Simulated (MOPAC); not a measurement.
# CH3F2Si (SMILES C[Si](F)F): PM7

What is the vertical ionisation energy of CH3F2Si at PM7? 

The results are computed with MOPAC 23.2.5.

16 further runs of the same task are left out: 16 set aside as unsound or not needed.

### Step 1. Starting point

CH3F2Si has 7 atoms, charge 0, and is taken as a doublet. As SMILES, `C[Si](F)F`. Geometry: optimised at PM7.

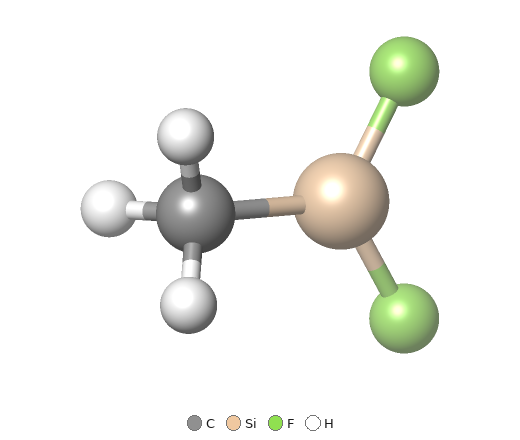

The structure, seen from a chosen angle (carbon grey, silicon light orange, fluorine green, hydrogen white).

### Step 2. Vibrational wavenumbers at PM7

Input file job.mop:

```
THERMO(298,398,100) UHF DOUBLET FORCE PM7 AUX(PRECISION=6) THREADS=1
CH3F2Si charge 0
C[Si](F)F
C -0.256945 1 0.773352 1 -0.238358 1
Si 0.436174 1 -0.836713 1 0.179373 1
F 1.277430 1 -1.056869 1 1.459633 1
F 0.136469 1 -2.099963 1 -0.662871 1
H -0.423286 1 0.892413 1 -1.333254 1
H 0.402205 1 1.614184 1 0.076748 1
H -1.243441 1 0.958809 1 0.244850 1
```

Run with:

```sh
mopac job.mop
```

job.out, cut to the lines that bear on the results:

```text
MOPAC v23.2.5
PM7 CALCULATION RESULTS
[...]
           Empirical Formula: C H3 Si F2  =     7 atoms
      MOLECULAR POINT GROUP   :   Cs
[...]
 DIPOLE           X         Y         Z       TOTAL
 POINT-CHG.    -3.536    -0.008    -0.147     3.539
 HYBRID         1.099     0.003     0.071     1.101
 SUM           -2.438    -0.005    -0.076     2.439
          GRADIENT NORM =   0.07314
[...]
          ZERO POINT ENERGY      24.208 KCAL/MOL
[...]
 FREQUENCY           110.34         C 1 -- Si2         +28.7% (230.6%)      0.0%
[...]
 FREQUENCY           210.32         C 1 -- Si2         +30.8% (251.8%)      0.0%
[...]
 FREQUENCY          1307.11         C 1 -- H 6         +31.7% ( 53.0%)      0.5%
[...]
 FREQUENCY          2612.90         C 1 -- H 7         +66.0% ( 83.7%)     99.3%
[...]
 FREQUENCY          2616.36         C 1 -- H 5         +49.2% ( 72.3%)     98.5%
[...]
 FREQUENCY          2720.03         C 1 -- H 5         +33.6% ( 55.6%)     95.6%
[...]
   TEMP. (K)   PARTITION FUNCTION   H.O.F.    ENTHALPY  HEAT CAPACITY ENTROPY
                                   KCAL/MOL   CAL/MOLE    CAL/K/MOL  CAL/K/MOL
 298.00  VIB.     0.7882D+01                  1605.4997    10.6261     9.4904
         ROT.     0.6892D+05                   888.2803     2.9808    25.1198
         INT.     0.5433D+06                  2493.7800    13.6069    34.6102
         TRA.     0.7063D+27                  1480.4672     4.9680    39.0920
         TOT.                     -180.160    3974.2471    18.5750    73.7021
 298.00  VIB.     0.7882D+01                  1605.4997    10.6261     9.4904
         ROT.     0.6892D+05                   888.2803     2.9808    25.1198
[...]
           FORCE CONSTANT IN CARTESIAN COORDINATES (Millidynes/A)
    ATOM   CHEMICAL       X               Y               Z
   NUMBER   SYMBOL  FORCE CONSTANT  FORCE CONSTANT  FORCE CONSTANT
      1       C        5.146849        5.594087        5.220468
      2      Si        6.700380        8.795037        0.338964
      3       F        1.896960        4.352681        0.013020
      4       F        1.887225        4.334878        0.040559
      5       H        1.145072        2.785767        1.180399
      6       H        1.140845        2.595260        1.375133
      7       H        1.101769        0.546013        3.352828
[...]
 * JOB ENDED NORMALLY *
[...]
```

Wall time 0.2 s (1 thread of AMD EPYC 7R13 (Zen 3), shared host).

### Step 3. The singlet cation: the energy at PM7

Input file mol.mop:

```
PM7 1SCF DISP CHARGE=1 THREADS=1 AUX(PRECISION=6)
energy of CH3F2Si

C     -0.256945 1     0.773352 1    -0.238358 1
Si     0.436174 1    -0.836713 1     0.179373 1
F      1.277430 1    -1.056869 1     1.459633 1
F      0.136469 1    -2.099963 1    -0.662871 1
H     -0.423286 1     0.892413 1    -1.333254 1
H      0.402205 1     1.614184 1     0.076748 1
H     -1.243441 1     0.958809 1     0.244850 1
```

Run with:

```sh
mopac mol.mop
```

mol.out, cut to the lines that bear on the results:

```text
MOPAC v23.2.5
PM7 CALCULATION RESULTS
[...]
           Empirical Formula: C H3 Si F2  =     7 atoms
      MOLECULAR POINT GROUP   :   Cs
[...]
     SCF FIELD WAS ACHIEVED
[...]
                              SUM =         38.09674 KCAL/MOL = FINAL HEAT OF FORMATION
          TOTAL ENERGY            =      -1190.14841 EV
          ELECTRONIC ENERGY       =      -2581.88127 EV
          CORE-CORE REPULSION     =       1391.73286 EV
          COSMO AREA              =        101.63 SQUARE ANGSTROMS
          COSMO VOLUME            =         88.79 CUBIC ANGSTROMS
          IONIZATION POTENTIAL    =         19.722107 EV
          HOMO LUMO ENERGIES (EV) =        -19.722 -8.932
          NO. OF FILLED LEVELS    =         12
          MOLECULAR WEIGHT        =         81.1170         POINT GROUP:  Cs
[...]
                             CARTESIAN COORDINATES
   1    C       -0.256945000     0.773352000    -0.238358000
   2   Si        0.436174000    -0.836713000     0.179373000
   3    F        1.277430000    -1.056869000     1.459633000
   4    F        0.136469000    -2.099963000    -0.662871000
   5    H       -0.423286000     0.892413000    -1.333254000
   6    H        0.402205000     1.614184000     0.076748000
   7    H       -1.243441000     0.958809000     0.244850000
           Empirical Formula: C H3 Si F2  =     7 atoms
      MOLECULAR POINT GROUP   :   Cs
[...]
              NET ATOMIC CHARGES AND DIPOLE CONTRIBUTIONS
  ATOM NO.   TYPE          CHARGE      No. of ELECS.   s-Pop       p-Pop       d-Pop
    1          C          -0.477574        4.4776     1.02677     3.45081
    2         Si           0.971735        3.0283     0.85855     1.88414     0.28557
    3          F          -0.115273        7.1153     1.92204     5.19323
    4          F          -0.115173        7.1152     1.92202     5.19315
    5          H           0.241242        0.7588     0.75876
    6          H           0.241979        0.7580     0.75802
    7          H           0.253063        0.7469     0.74694
 DIPOLE           X         Y         Z       TOTAL
 POINT-CHG.    -1.750     4.329    -1.180     4.816
 HYBRID         0.653    -1.220     0.247     1.406
 SUM           -1.096     3.109    -0.933     3.426
[...]
 * JOB ENDED NORMALLY *
[...]
```

Wall time 0.06 s (1 thread of AMD EPYC 7R13 (Zen 3), shared host).

### Step 4. Summary of results

Level: PM7.

```
                                          quantity            value
                     run 2, PM7: heat of formation  -180.2 kcal/mol
            run 2, PM7: lowest harmonic wavenumber         110 cm⁻¹
           run 2, PM7: highest harmonic wavenumber        2720 cm⁻¹
                     run 2, PM7: zero-point energy     101.3 kJ/mol
                      singlet cation: total energy     -43.73715 Eh
                       singlet cation: HOMO energy        -19.72 eV
                       singlet cation: LUMO energy         -8.93 eV
                     singlet cation: HOMO–LUMO gap         10.79 eV
                 singlet cation: dispersion energy     -0.75 kJ/mol
                 singlet cation: heat of formation    38.1 kcal/mol
vertical ionisation energy (to the singlet cation)         9.465 eV
```

The vertical ionisation energy comes to 9.46 eV (218 kcal/mol). Only the singlet of the ionised species was computed; a triplet could lie lower. All 15 modes (run 2, PM7) are real, so the shape is a minimum at this level.
